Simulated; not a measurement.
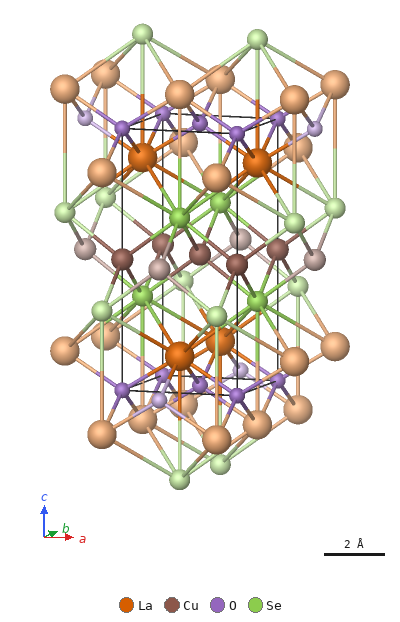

Figure 1. The input geometry (ball-and-stick view of the cell of the calculation, seen slightly off an axis; neighbours outside the cell are drawn fainter). An atom can appear more than once, as a periodic image.

Geometry relaxation, with input and output: LaCuSeO

System: LaCuSeO (P4/nmm, 8 atoms in the cell).
Method: DFT, PBE, plane waves, PAW.

The structure was built on a prototype by a generator; it need not be a known phase. The run did not end well.

Log
```
The last accepted step is kept in [file] (removed where the run ends without a failure and the disk answers)
Engine: dft, x86_64-unknown-linux-gnu
Pseudopotentials: kind: paw
Pseudopotential: La, paw, valence charge 11, recommended cutoff 420 eV (normal), La.paw
Pseudopotential: Cu, paw, valence charge 19, recommended cutoff 420 eV (normal), Cu.paw
Pseudopotential: O, paw, valence charge 6, recommended cutoff 420 eV (normal), O.paw
Pseudopotential: Se, paw, valence charge 16, recommended cutoff 420 eV (normal), Se.paw
Functional definition: PBE
  parameter kappa = 0.804
  parameter beta = 0.06672455060314922
  exchange = pbe_x(kappa = kappa, mu = beta*pi^2/3)
  correlation = pbe_c(beta = beta)
Crystal: 8 atoms, lattice volume = 146.464 Å³
Basis set: ecut = 420 eV, 2877 PW (Γ), exchange–correlation on 60×60×120 points (8 copies of the dense FFT grid, shifted against one another)
Bands: 63, of which v1, the nominal top of the filled ones, is band 52 counted from 1 (51 counted from 0)
Symmetry: 16 space group operations
Space group: P4/nmm (ITA 129), of the structure as read, at distance tolerance 5.3e-5 Å
k-points: 30 of 144
Non-local potential: La, projectors of the file, l = 0: 3, l = 1: 2, l = 2: 2, l = 3: 3
Non-local potential: Cu, projectors of the file, l = 0: 3, l = 1: 2, l = 2: 3, l = 3: 1
Non-local potential: O, projectors of the file, l = 0: 2, l = 1: 2, l = 2: 1
Non-local potential: Se, projectors of the file, l = 0: 2, l = 1: 2, l = 2: 3, l = 3: 1
PAW form: soft (Blöchl's): semilocal exchange-correlation on the pseudo side does not see the compensation charge
PAW one-centre angular grid: La, 590 points (default); XC on 64 Gauss nodes
PAW one-centre angular grid: Cu, 590 points (default); XC on 64 Gauss nodes
PAW one-centre angular grid: O, 110 points (default); XC on 64 Gauss nodes
PAW one-centre angular grid: Se, 590 points (default); XC on 64 Gauss nodes
Initial density: superposition of atomic densities (neutral atoms: chi_scale 0, normalization atom), corrected by the library's trained network
Initial wavefunctions: pseudopotential atomic-orbital guess
Functional: x = pbe(κ = 0.804, μ = 0.2195149727645171), c = pbe(β = 0.06672455060314922)
SCF iter   1: F=—  HF=-37834.663355 eV  |F-HF|=—  |Δ(HF+E_count)|=         —  Δρ=2.22e-3  dr2=4.99e-3  ethr=1.77e-3  ⟨swp⟩=7.1  Hψ=7070  notcnv=0
SCF iter   2: F=—  HF=-37834.673157 eV  |F-HF|=—  |Δ(HF+E_count)|=   9.80e-3  Δρ=5.49e-3  dr2=4.91e-2  ethr=4.80e-6  ⟨swp⟩=3.0  Hψ=5483  notcnv=0  defer=183  κ⁻¹=1.0e0(r=1)
SCF iter   3: F=—  HF=-37834.665934 eV  |F-HF|=—  |Δ(HF+E_count)|=   7.22e-3  Δρ=1.77e-3  dr2=4.80e-3  ethr=4.80e-6  ⟨swp⟩=3.0  Hψ=3649  notcnv=0  defer=183  κ⁻¹=1.0e0(r=1)
SCF iter   4: F=—  HF=-37834.665678 eV  |F-HF|=—  |Δ(HF+E_count)|=   2.57e-4  Δρ=1.08e-3  dr2=2.21e-3  ethr=4.61e-6  ⟨swp⟩=3.0  Hψ=3360  notcnv=0  defer=183  κ⁻¹=1.0e0(r=1)
SCF iter   5: F=—  HF=-37834.665931 eV  |F-HF|=—  |Δ(HF+E_count)|=   2.54e-4  Δρ=1.71e-3  dr2=4.95e-3  ethr=2.12e-6  ⟨swp⟩=2.8  Hψ=3234  notcnv=0  defer=183  κ⁻¹=1.0e0(r=1)
SCF iter   6: F=—  HF=-37834.671025 eV  |F-HF|=—  |Δ(HF+E_count)|=   5.09e-3  Δρ=4.73e-3  dr2=3.44e-2  ethr=2.12e-6  ⟨swp⟩=3.1  Hψ=3802  notcnv=0  defer=183  κ⁻¹=1.0e0(r=1)
SCF iter   7: F=—  HF=-37834.666648 eV  |F-HF|=—  |Δ(HF+E_count)|=   4.38e-3  Δρ=2.12e-3  dr2=6.88e-3  ethr=2.12e-6  ⟨swp⟩=3.2  Hψ=4132  notcnv=0  defer=183  κ⁻¹=1.0e0(r=1)
SCF iter   8: F=—  HF=-37834.676926 eV  |F-HF|=—  |Δ(HF+E_count)|=   1.03e-2  Δρ=6.01e-3  dr2=6.30e-2  ethr=2.12e-6  ⟨swp⟩=3.3  Hψ=4046  notcnv=0  defer=183  κ⁻¹=1.0e0(r=1)
SCF iter   9: F=—  HF=-37834.674658 eV  |F-HF|=—  |Δ(HF+E_count)|=   2.27e-3  Δρ=5.95e-3  dr2=5.39e-2  ethr=2.12e-6  ⟨swp⟩=3.2  Hψ=4552  notcnv=0  defer=190  κ⁻¹=1.0e0(r=1)
SCF iter  10: F=—  HF=-37834.704780 eV  |F-HF|=—  |Δ(HF+E_count)|=   3.01e-2  Δρ=1.20e-2  dr2=1.93e-1  ethr=2.12e-6  ⟨swp⟩=5.0  Hψ=4635  notcnv=0  defer=190  κ⁻¹=1.0e0(r=1)
SCF iter  11: F=—  HF=-37834.712338 eV  |F-HF|=—  |Δ(HF+E_count)|=   7.56e-3  Δρ=1.19e-2  dr2=2.84e-1  ethr=2.12e-6  ⟨swp⟩=4.0  Hψ=5259  notcnv=0  defer=186  κ⁻¹=1.0e0(r=1)
SCF iter  12: F=—  HF=-37835.116049 eV  |F-HF|=—  |Δ(HF+E_count)|=   4.04e-1  Δρ=3.93e-2  dr2=2.26e0  ethr=2.12e-6  ⟨swp⟩=7.1  Hψ=6888  notcnv=0  defer=188  κ⁻¹=1.0e0(r=1)
SCF iter  13: F=—  HF=-37834.852951 eV  |F-HF|=—  |Δ(HF+E_count)|=   2.63e-1  Δρ=2.37e-2  dr2=9.23e-1  ethr=2.12e-6  ⟨swp⟩=5.1  Hψ=6760  notcnv=0  defer=189  κ⁻¹=1.0e0(r=1)
SCF iter  14: F=—  HF=-37836.629935 eV  |F-HF|=—  |Δ(HF+E_count)|=    1.78e0  Δρ=8.19e-2  dr2=1.47e1  ethr=2.12e-6  ⟨swp⟩=6.7  Hψ=7568  notcnv=0  defer=184  κ⁻¹=1.0e0(r=1)
SCF iter  15: F=—  HF=-37836.284590 eV  |F-HF|=—  |Δ(HF+E_count)|=   3.45e-1  Δρ=7.47e-2  dr2=6.91e0  ethr=2.12e-6  ⟨swp⟩=5.7  Hψ=6705  notcnv=0  defer=186  κ⁻¹=1.0e0(r=1)
SCF iter  16: F=—  HF=-37842.473028 eV  |F-HF|=—  |Δ(HF+E_count)|=    6.19e0  Δρ=1.65e-1  dr2=5.24e1  ethr=2.12e-6  ⟨swp⟩=6.7  Hψ=7951  notcnv=0  defer=173  κ⁻¹=1.0e0(r=1)
SCF iter  17: F=—  HF=-37900.012704 eV  |F-HF|=—  |Δ(HF+E_count)|=    5.75e1  Δρ=1.29e0  dr2=4.45e3  ethr=2.12e-6  ⟨swp⟩=8.4  Hψ=10083  notcnv=0  defer=161  κ⁻¹=1.0e0(r=1)
SCF iter  18: F=—  HF=-37935.574520 eV  |F-HF|=—  |Δ(HF+E_count)|=    3.56e1  Δρ=4.38e-1  dr2=3.50e2  ethr=2.12e-6  ⟨swp⟩=15.1  Hψ=16347  notcnv=0  defer=104  κ⁻¹=1.0e0(r=1)
SCF iter  19: F=—  HF=-39008.318901 eV  |F-HF|=—  |Δ(HF+E_count)|=    1.07e3  Δρ=8.44e-1  dr2=6.63e3  ethr=2.12e-6  ⟨swp⟩=42.0  Hψ=54444  notcnv=6  defer=213  κ⁻¹=1.0e0(r=1)
SCF iter  20: F=—  HF=-38765.823248 eV  |F-HF|=—  |Δ(HF+E_count)|=    2.42e2  Δρ=1.88e0  dr2=9.95e3  ethr=2.12e-6  ⟨swp⟩=28.9  Hψ=38489  notcnv=0  defer=166  κ⁻¹=1.0e0(r=1)
SCF iter  21: F=—  HF=-40515.212429 eV  |F-HF|=—  |Δ(HF+E_count)|=    1.75e3  Δρ=1.62e0  dr2=7.46e3  ethr=2.12e-6  ⟨swp⟩=40.3  Hψ=61527  notcnv=4  defer=222  κ⁻¹=1.0e0(r=1)
SCF iter  22: F=—  HF=-48857.276811 eV  |F-HF|=—  |Δ(HF+E_count)|=    8.34e3  Δρ=1.47e0  dr2=2.34e4  ethr=2.12e-6  ⟨swp⟩=46.0  Hψ=80996  notcnv=207  defer=327  κ⁻¹=1.0e0(r=1)
SCF iter  23: F=—  HF=-43316.515483 eV  |F-HF|=—  |Δ(HF+E_count)|=    5.54e3  Δρ=3.17e0  dr2=2.30e4  ethr=2.12e-6  ⟨swp⟩=41.0  Hψ=69274  notcnv=0  defer=267  κ⁻¹=1.0e0(r=1)
SCF iter  24: F=—  HF=-42181.889156 eV  |F-HF|=—  |Δ(HF+E_count)|=    1.13e3  Δρ=2.04e0  dr2=1.16e4  ethr=2.12e-6  ⟨swp⟩=43.9  Hψ=73221  notcnv=14  defer=255  κ⁻¹=1.0e0(r=1)
SCF iter  25: F=—  HF=-51763.574598 eV  |F-HF|=—  |Δ(HF+E_count)|=    9.58e3  Δρ=1.81e0  dr2=2.72e4  ethr=2.12e-6  ⟨swp⟩=46.0  Hψ=80415  notcnv=294  defer=270  κ⁻¹=1.0e0(r=1)
SCF iter  26: F=—  HF=-44675.820992 eV  |F-HF|=—  |Δ(HF+E_count)|=    7.09e3  Δρ=3.42e0  dr2=2.61e4  ethr=2.12e-6  ⟨swp⟩=46.0  Hψ=77770  notcnv=139  defer=326  κ⁻¹=1.0e0(r=1)
SCF iter  27: F=—  HF=-42530.869572 eV  |F-HF|=—  |Δ(HF+E_count)|=    2.14e3  Δρ=2.62e0  dr2=2.11e4  ethr=2.12e-6  ⟨swp⟩=46.0  Hψ=91716  notcnv=230  defer=330  κ⁻¹=1.0e0(r=1)
SCF iter  28: F=—  HF=-59629.365001 eV  |F-HF|=—  |Δ(HF+E_count)|=    1.71e4  Δρ=2.39e0  dr2=3.55e4  ethr=2.12e-6  ⟨swp⟩=46.0  Hψ=79298  notcnv=353  defer=330  κ⁻¹=1.0e0(r=1)
SCF iter  29: F=—  HF=-47244.199636 eV  |F-HF|=—  |Δ(HF+E_count)|=    1.24e4  Δρ=3.92e0  dr2=2.73e4  ethr=2.12e-6  ⟨swp⟩=46.0  Hψ=85789  notcnv=494  defer=318  κ⁻¹=1.0e0(r=1)
SCF iter  30: F=—  HF=-51742.658960 eV  |F-HF|=—  |Δ(HF+E_count)|=    4.50e3  Δρ=2.98e0  dr2=4.60e4  ethr=2.12e-6  ⟨swp⟩=46.0  Hψ=96669  notcnv=365  defer=295  κ⁻¹=1.0e0(r=1)
SCF iter  31: F=—  HF=-63571.794439 eV  |F-HF|=—  |Δ(HF+E_count)|=    1.18e4  Δρ=4.33e0  dr2=6.09e4  ethr=2.12e-6  ⟨swp⟩=46.0  Hψ=105076  notcnv=434  defer=330  κ⁻¹=1.0e0(r=1)
SCF iter  32: F=—  HF=-55892.489119 eV  |F-HF|=—  |Δ(HF+E_count)|=    7.68e3  Δρ=5.18e0  dr2=5.24e4  ethr=2.12e-6  ⟨swp⟩=43.3  Hψ=93189  notcnv=7  defer=322  κ⁻¹=1.0e0(r=1)
SCF iter  33: F=—  HF=-67878.239251 eV  |F-HF|=—  |Δ(HF+E_count)|=    1.20e4  Δρ=3.89e0  dr2=8.04e4  ethr=2.12e-6  ⟨swp⟩=46.0  Hψ=106976  notcnv=1167  defer=330  κ⁻¹=1.0e0(r=1)
SCF iter  34: F=—  HF=-67291.262404 eV  |F-HF|=—  |Δ(HF+E_count)|=    5.87e2  Δρ=5.08e0  dr2=6.80e4  ethr=2.12e-6  ⟨swp⟩=46.0  Hψ=102958  notcnv=328  defer=326  κ⁻¹=1.0e0(r=1)
SCF iter  35: F=—  HF=-54646.168522 eV  |F-HF|=—  |Δ(HF+E_count)|=    1.26e4  Δρ=5.10e0  dr2=5.10e4  ethr=2.12e-6  ⟨swp⟩=41.7  Hψ=93503  notcnv=1  defer=318  κ⁻¹=1.0e0(r=1)
SCF iter  36: F=—  HF=-67810.529937 eV  |F-HF|=—  |Δ(HF+E_count)|=    1.32e4  Δρ=3.94e0  dr2=8.06e4  ethr=2.12e-6  ⟨swp⟩=46.0  Hψ=106769  notcnv=1206  defer=330  κ⁻¹=1.0e0(r=1)
SCF iter  37: F=—  HF=-67255.531433 eV  |F-HF|=—  |Δ(HF+E_count)|=    5.55e2  Δρ=5.08e0  dr2=6.80e4  ethr=2.12e-6  ⟨swp⟩=46.0  Hψ=101381  notcnv=277  defer=330  κ⁻¹=1.0e0(r=1)
SCF iter  38: F=—  HF=-54586.785927 eV  |F-HF|=—  |Δ(HF+E_count)|=    1.27e4  Δρ=5.09e0  dr2=5.09e4  ethr=2.12e-6  ⟨swp⟩=41.7  Hψ=92722  notcnv=2  defer=324  κ⁻¹=1.0e0(r=1)
SCF iter  39: F=—  HF=-67811.064507 eV  |F-HF|=—  |Δ(HF+E_count)|=    1.32e4  Δρ=3.94e0  dr2=8.06e4  ethr=2.12e-6  ⟨swp⟩=46.0  Hψ=106377  notcnv=1200  defer=330  κ⁻¹=1.0e0(r=1)
SCF iter  40: F=—  HF=-67241.687535 eV  |F-HF|=—  |Δ(HF+E_count)|=    5.69e2  Δρ=5.08e0  dr2=6.80e4  ethr=9.62e-7  ⟨swp⟩=136.8  Hψ=197264  notcnv=0
Mixer restart at iter 40: flushing history
iteration 40: the SCF's residuals had fallen too slowly under its mixing. It goes on by minimising its free energy, and can end on another state than longer mixing would; under `scf.algorithm: density_mixing` no SCF does so, but by `scf.convergence.dm_fallback`
SCF iter  41: F=—  HF=-96813.863650 eV  |F-HF|=—  |Δ(HF+E_count)|=    2.96e4  Δρ=4.22e0  dr2=9.10e4  ethr=9.62e-7  ⟨swp⟩=95.8  Hψ=205197  notcnv=0
SCF iter  42: F=—  HF=-39284.100442 eV  |F-HF|=—  |Δ(HF+E_count)|=    5.75e4  Δρ=1.37e0  dr2=6.43e3  ethr=9.62e-7  ⟨swp⟩=144.9  Hψ=368691  notcnv=0
SCF iter  43: F=—  HF=-37904.883425 eV  |F-HF|=—  |Δ(HF+E_count)|=    1.38e3  Δρ=3.10e-1  dr2=2.76e2  ethr=9.62e-7  ⟨swp⟩=110.1  Hψ=271657  notcnv=0
SCF iter  44: F=—  HF=-37837.849272 eV  |F-HF|=—  |Δ(HF+E_count)|=    6.70e1  Δρ=7.90e-2  dr2=9.93e0  ethr=9.62e-7  ⟨swp⟩=211.9  Hψ=319104  notcnv=0
```

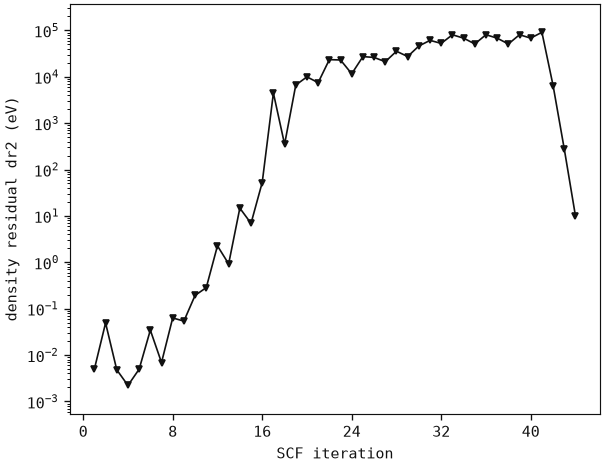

Figure 2. Convergence of the self-consistent field: density residual dr2 against the SCF iteration. The run ended after 44 iterations.

This output came from the following input.

The input
```yaml
crystal:
  lattice:
    - [4.0720345734, 0.0, 0.0]
    - [0.0, 4.0720345734, 0.0]
    - [0.0, 0.0, 8.8330236623]
  atoms:
    - { symbol: La, position: [0.5, 0.0, 0.1399711162] }
    - { symbol: La, position: [0.0, 0.5, 0.8600288838] }
    - { symbol: Cu, position: [0.0, 0.0, 0.5] }
    - { symbol: Cu, position: [0.5, 0.5, 0.5] }
    - { symbol: O, position: [0.0, 0.0, 0.0] }
    - { symbol: O, position: [0.5, 0.5, 0.0] }
    - { symbol: Se, position: [0.5, 0.0, 0.6688194057] }
    - { symbol: Se, position: [0.0, 0.5, 0.3311805943] }
basis:
  ecutwfc: 420
kpoints:
  mp_grid: { grid: [6, 6, 4] }
hamiltonian:
  xc: pbe
scf:
  occupations: { method: gaussian, width: 0.02 }
  mixing: { algorithm: broyden, beta: 0.95, ndim: 1, preconditioner: none }
  max_iter: 60
output:
  forces: true
  eigenvalues: true
  stress: true
relax:
  adjacent_minimum: "off"
  f_tol: 0.005
  max_steps: 80
  cell: { stress_tol: 0.05 }
```

Run as:
```bash
dft run input.yaml --threads 8 --pin off --max-ram 14336MiB --backend cpu --events-out ev --progress --plain --runs-dir out
```

What the run reported

```tsv
quantity	value
outcome	stopped at the time limit
space group (tolerance 0.01 Å)	P4/nmm (129)
hardware	8 threads of Intel Xeon (Granite Rapids), 32 GiB of memory available, shared host
wall time	71 s (CPU time 9.2 min)
peak memory	1.5 GiB
```

The input was spoiled on purpose: mixing far too strong (`scf.mixing`). Undamped mixing lets the charge slosh. The run was cut off by its time limit, so the output is incomplete.
